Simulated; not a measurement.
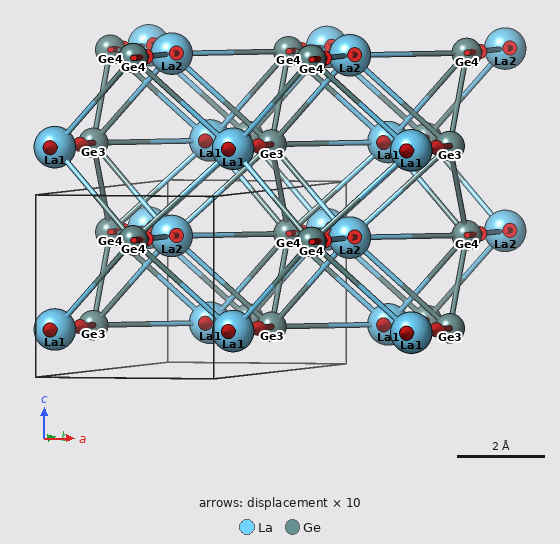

A relaxation of solid LaGe (built on the CrB type). The starting structure is drawn; red arrows show the displacements (the part carried along by the change of the cell is left out), magnified 10 times.

The picture is a ball-and-stick view of the conventional cell (2 times the calculation's cell), repeated 2 × 1 × 2 with one cell outlined, seen from a free direction. Lengths and directions refer to the drawn axes.

Method: DFT PBEsol, scalar-relativistic, plane waves, PAW. (plane-wave cutoff 420 eV; k-point mesh 8 × 8 × 8; occupations gaussian; smearing width 0.05 eV; no spin polarisation; cell and atoms relaxed; force threshold 0.01 eV/Å; at most 60 steps)

### What happened in the run?

The largest moves relative to the cell, 0.14 Å, are those of Ge3 and Ge4. Ge4 goes along +b. Largest moves by element: Ge 0.14 Å, La 0.07 Å. The volume changes by +1.9 %, with a 4.278 → 4.560 Å (+6.6 %), b 11.304 → 11.219 Å (−0.8 %), c 4.215 → 4.061 Å (−3.7 %). Near-neighbour distances that change, for instance: La1–Ge3 3.189 → 3.325 Å, Ge3–Ge4 2.556 → 2.663 Å, La1–Ge3 (another image) 3.287 → 3.190 Å, La1–Ge4 3.140 → 3.132 Å. The space group stays Cmcm (No. 63). After 5 accepted moves (7 points after the start) the energy has fallen by 52.0 meV per atom. Largest force component: 0.88 eV/Å at the start, 0.00025 eV/Å at the end. The pressure goes from 1.13 to 0.00 GPa. At 2 points the geometry stayed and the basis and grid were re-selected for the new cell (energy shift of 0.2 meV per atom at most each time). The run took about 6 core-minutes on a shared host.
